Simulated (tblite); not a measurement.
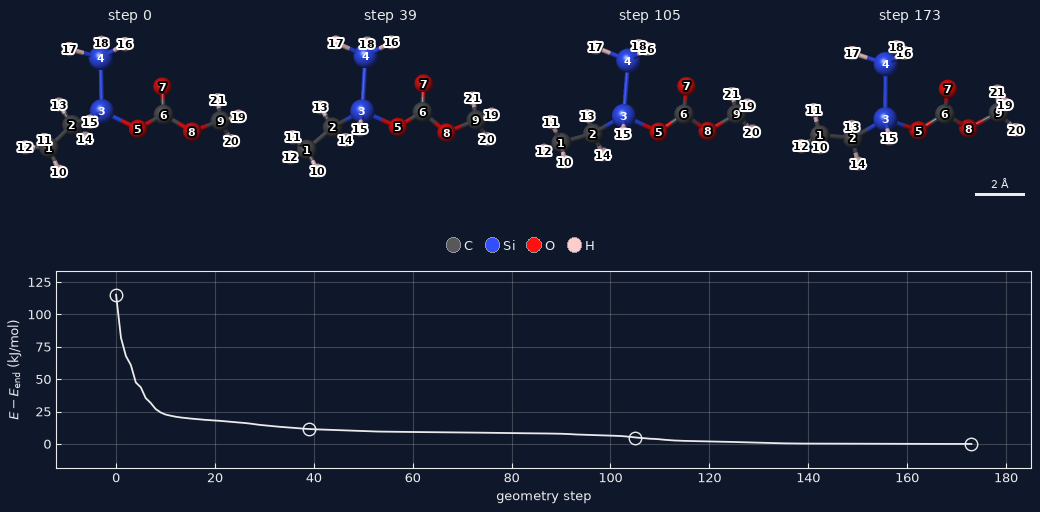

Frames of a relaxation of C$_{4}$H$_{12}$O$_{3}$Si$_{2}$, marked on the history of the run. A ball-and-stick model, seen at a tilt.

These are results of GFN2-xTB geometry optimisation, gas phase (tblite), not measurements. 

> Describe the path.

The largest move after the best rigid fit is that of H10, 1.66 Å. Largest moves by element: H 1.66 Å, O 1.01 Å, C 0.64 Å, Si 0.39 Å. Near-neighbour distances that change, for instance: Si3–Si4 2.214 → 2.311 Å, O5–C6 1.368 → 1.299 Å, C6–O8 1.391 → 1.331 Å, C6–O7 1.258 → 1.205 Å. Bond angles that change, for instance: C2–Si3–O5 111.7° → 100.4°, Si4–Si3–H15 105.5° → 116.7°, C2–Si3–Si4 107.9° → 118.4°. Among other motions, groups turn about C2–Si3 by about 65°, O8–C9 by about 60°, Si3–O5 by about 55°. After 173 geometry steps the energy has fallen by 115.3 kJ/mol. From step 0 to 39: H11 moves most (0.60 Å), energy −103.8 kJ/mol. From step 39 to 105: H10 moves most (0.74 Å), energy −6.55 kJ/mol. From step 105 to 173: H10 moves most (0.68 Å), energy −4.95 kJ/mol.

The GFN2-xTB geometry optimisation behind this (21 atoms in its input) took 2.5 s of wall time on one thread of Intel Xeon Platinum 8488C, with a peak memory of 0.18 GiB. The host was shared with other jobs, which can slow a run.
